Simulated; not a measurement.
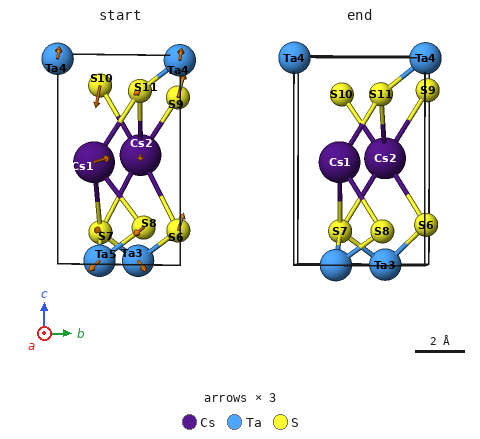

The structure of crystalline Cs$_{2}$Ta$_{3}$S$_{6}$ (a generated structure, set up in P1) (coarse preliminary run) before (left) and after (right) a relaxation, at one scale. The orange arrows give the displacements (the part carried along by the change of the cell is left out), 3 times their true length.

The picture is a ball-and-stick view of the cell of the calculation, seen along the a axis.

All numbers below come from DFT PBE, scalar-relativistic, plane waves, PAW. (plane-wave cutoff 420 eV; k-point mesh 6 × 6 × 4; occupations gaussian; smearing width 0.2 eV; no spin polarisation; cell and atoms relaxed; force threshold 0.025 eV/Å; at most 60 steps)

### What changed between the two?

The run was cut off at its time limit before the relaxation converged, so the last structure is only a point on the way. After 3 geometry steps the energy has fallen by 343 meV per atom. The largest force component goes from 4.8 to 0.37 eV/Å. Pressure: 11.83 GPa at the start and 0.23 GPa at the end. S9 moves most relative to the cell: 0.41 Å along [−1 1 2]. Largest moves by element: S 0.41 Å, Cs 0.30 Å, Ta 0.24 Å. The drawn cell changes as follows: a 6.046 → 6.108 Å (+1.0 %), b 5.742 → 6.140 Å (+6.9 %), c 8.588 → 8.509 Å (−0.9 %), α 91.0° → 90.2°, β 89.2° → 90.3°, γ 119.4° → 120.7°; the volume changes by +5.6 %. Near-neighbour distances that change, for instance: Cs2–S9 2.918 → 3.437 Å, Ta4–Ta5 3.320 → 3.700 Å, Cs1–Cs2 3.129 → 3.505 Å, Ta3–S7 2.086 → 2.458 Å. Bond angles that change, for instance: Cs1–S8–Ta4 142.3° → 126.8°, S6–Cs1–S10 127.2° → 112.8°, Ta3–S9–Ta4 85.0° → 99.2°. The space group stays P1 (No. 1). The run took 9.6 min on 1 thread of Arm Neoverse V1, with other jobs on the host, peak memory 1.1 GiB.
